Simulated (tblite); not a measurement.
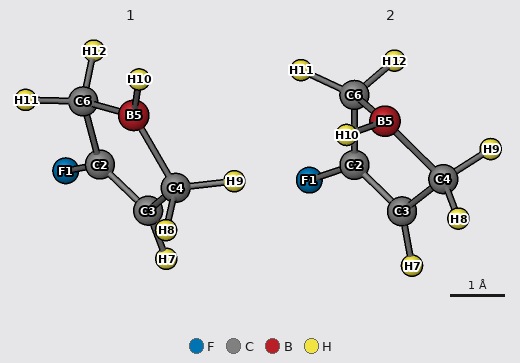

Two geometries of C$_{4}$H$_{6}$BF, drawn at one scale. One is the start of a relaxation, the other its converged end. Style: ball-and-stick. Shown from a free direction.

Theory: tblite, GFN2-xTB geometry optimisation, gas phase. 

Q: Which one is relaxed?

A: Structure 1 is the relaxed one. Over 52 geometry steps the energy falls by 0.726 eV. The largest move after the best rigid fit is that of H10, 1.42 Å. By element the largest moves are H 1.42 Å, F 0.44 Å, C 0.25 Å, B 0.22 Å. Among the contacts that change: C4–B5 1.604 → 1.580 Å, C2–C6 1.480 → 1.497 Å, B5–C6 1.594 → 1.578 Å, B5–H10 1.181 → 1.165 Å. Among the angles between lasting bonds that change: H11–C6–H12 113.3° → 105.0°, H8–C4–H9 112.0° → 104.7°, C4–B5–H10 120.1° → 126.9°. Groups turn about C3–C4 by about 30°, C2–C6 by about 30°. The run took 0.21 s on 1 thread of Arm Neoverse V1, on a shared host.
